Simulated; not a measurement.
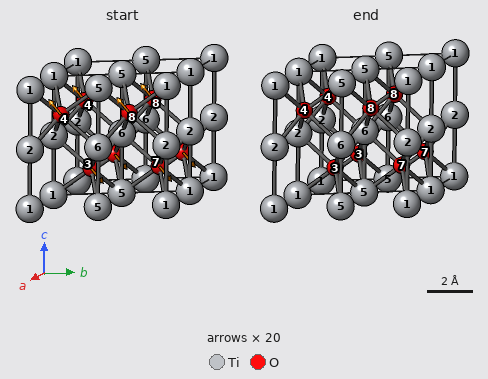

The structure of solid TiO (built on the NiAs type) before (left) and after (right) a relaxation, at one scale. The orange arrows give the displacements (the part carried along by the change of the cell is left out), 20 times their true length.

The picture is a ball-and-stick view of the cell of the calculation, repeated 2 × 1 × 1 with one cell outlined, seen slightly off an axis.

Computed with DFT PBE+U, scalar-relativistic, plane waves, PAW. (plane-wave cutoff 420 eV; k-point mesh 10 × 5 × 6; occupations gaussian; smearing width 0.05 eV; U Ti 3.0 eV; collinear spin; cell relaxed at fixed volume; force threshold 0.01 eV/Å; at most 40 steps)

Question: Summarise the run.

Answer: The run was cut off at its time limit before the relaxation converged, so the last structure is only a point on the way. After 2 geometry steps the energy has fallen by 22.5 meV per atom. Largest force component: 0.59 eV/Å at the start, 0.059 eV/Å at the end. The pressure goes from 1.06 to −1.29 GPa. The largest moves relative to the cell, 0.046 Å, are those of O3, O4, O7 and O8. O3 goes along [1 2 −2]. Ti stays in place. The drawn cell changes at constant volume: a 3.081 → 3.063 Å (−0.6 %), b 6.222 → 6.079 Å (−2.3 %), c 5.455 → 5.645 Å (+3.5 %), α 90.0° → 89.6°, β 91.0° → 90.8°, γ 120.3° → 120.8°. Among the contacts that change: Ti1–Ti2 2.727 → 2.823 Å, Ti1–Ti5 3.111 → 3.039 Å, Ti1–Ti5 (another image) 3.081 → 3.014 Å, O3–Ti6 2.216 → 2.256 Å. Among the angles between lasting bonds that change: Ti2–O4–Ti6 87.2° → 83.3°, Ti2–O4–Ti6 87.3° → 83.8°, Ti1–O4–Ti2 132.5° → 135.5°. Within 0.06 Å the space group is C2/m at the start and C2/m at the end; at a tighter tolerance small leftover displacements or strains of the cell lower it.

The PBE+U fixed-volume relaxation behind this (8 atoms in its input) was stopped at its time limit after 2.8 min of wall time on 2 threads of Arm Neoverse V2, with a peak memory of 1.5 GiB. The command was `dft run input.yaml --threads 2 --pin off --max-ram 2662MiB --backend cpu --events-out ev --progress --plain --runs-dir out`. The host was shared, so the time is rough. The program was a development build.
